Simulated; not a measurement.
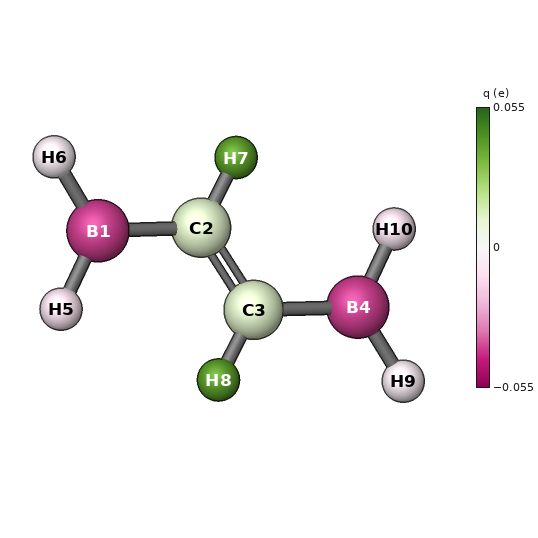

Atoms are coloured by their Mulliken charges. The computed structure is the end point of a PBE-D4/def2-SVP optimisation. No frequency run is at hand to confirm it as a minimum. Properties computed with RKS PBE-D4/def2-SVP.

Give the Mulliken charges atom by atom.

```csv
atom,value (e)
B1,−0.04
C2,0.01
C3,0.01
B4,−0.04
H5,−0.01
H6,0.00
H7,0.04
H8,0.04
H9,0.00
H10,−0.01
```

Mulliken values depend strongly on the basis set and can even reverse the polarity of a bond.

Run time: a run of the calculation behind this (10 atoms in its input) took 7 s of wall time on 2 threads of Arm Neoverse V1. The host was shared with other jobs. The program was a development build.
